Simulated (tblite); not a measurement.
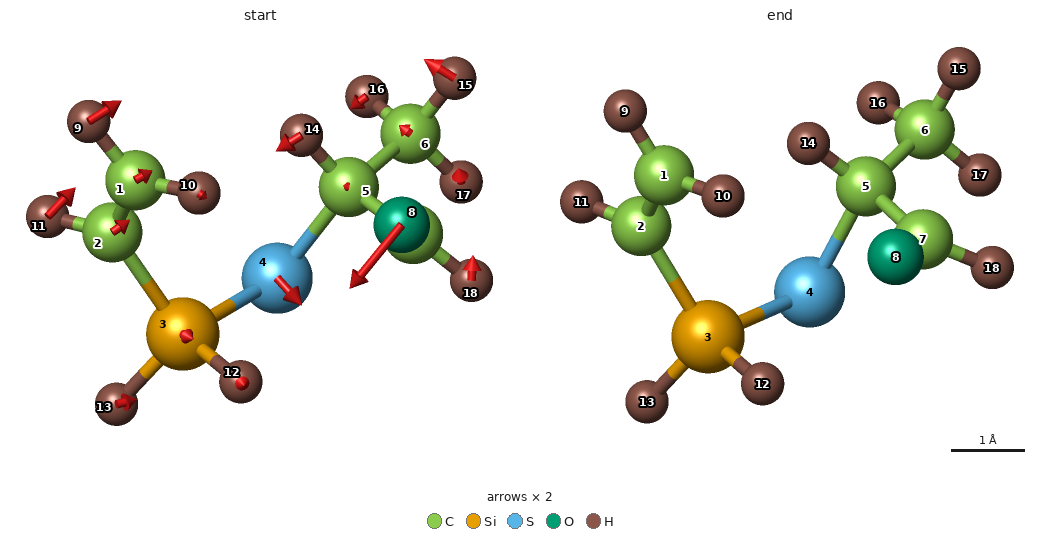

The structure of C$_{5}$H$_{10}$OSSi before (left) and after (right) a relaxation, at one scale. The red arrows give the displacements, 2 times their true length.

Style: ball-and-stick. Shown at a tilt.

Computed with GFN2-xTB geometry optimisation, gas phase in tblite 0.8.0. 

**Describe what moved and what it gained.**

After 86 geometry steps the energy has fallen by 23.0 kJ/mol. The largest move after the best rigid fit is that of O8, 0.58 Å. By element the largest moves are O 0.58 Å, H 0.30 Å, S 0.27 Å, C 0.16 Å, Si 0.12 Å. Some distances before and after: C2–Si3 1.841 → 1.880 Å, C7–O8 1.233 → 1.205 Å, Si3–S4 2.156 → 2.179 Å, Si3–H13 1.478 → 1.457 Å. Among the angles between lasting bonds that change: S4–C5–C7 110.3° → 97.8°, S4–Si3–H13 108.4° → 100.4°, C6–C5–C7 109.4° → 115.2°. Cost: 1.2 s on 1 thread of Arm Neoverse N1 (shared host).
